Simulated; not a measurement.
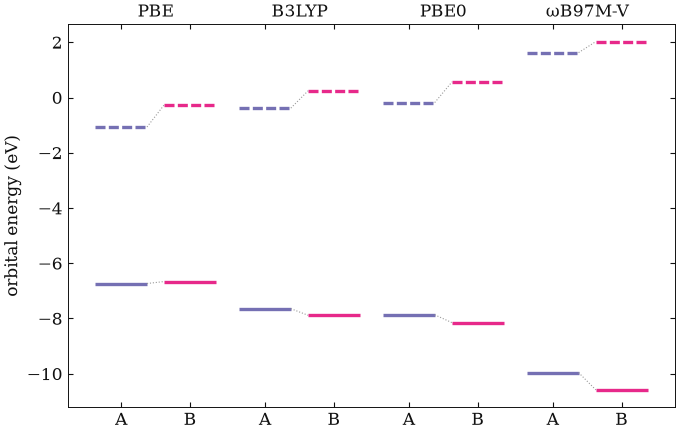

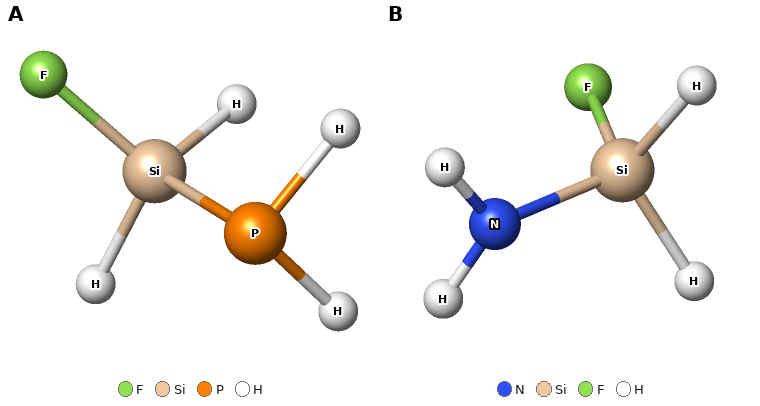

One change: A, SiPH₄F (SMILES F[SiH2]P), becomes B, SiNH₄F (SMILES N[SiH2]F). PH₂ on Si is replaced by NH₂. HOMO (solid) and LUMO (dashed) computed in def2-TZVPP at PBE0-D4/def2-TZVP geometries, both minima by their frequencies, gas phase. Empty levels above zero depend strongly on the basis.

Q: What does the change do to HOMO and LUMO?

A: PBE: the HOMO rises by 0.07 eV, the LUMO rises by 0.81 eV, and the separation goes from 5.67 to 6.40 eV. B3LYP: the HOMO falls by 0.24 eV, the LUMO rises by 0.63 eV, and the separation goes from 7.26 to 8.13 eV. PBE0: the HOMO falls by 0.28 eV, the LUMO rises by 0.75 eV, and the separation goes from 7.68 to 8.72 eV. ωB97M-V: the HOMO falls by 0.63 eV, the LUMO rises by 0.40 eV, and the separation goes from 11.58 to 12.61 eV.

Q: Do the functionals agree on the effect?

A: Not on every direction; the HOMO shift lies between −0.63 and 0.07 eV and the LUMO shift between 0.40 and 0.81 eV, while the separations themselves differ by up to 6.2 eV between functionals.
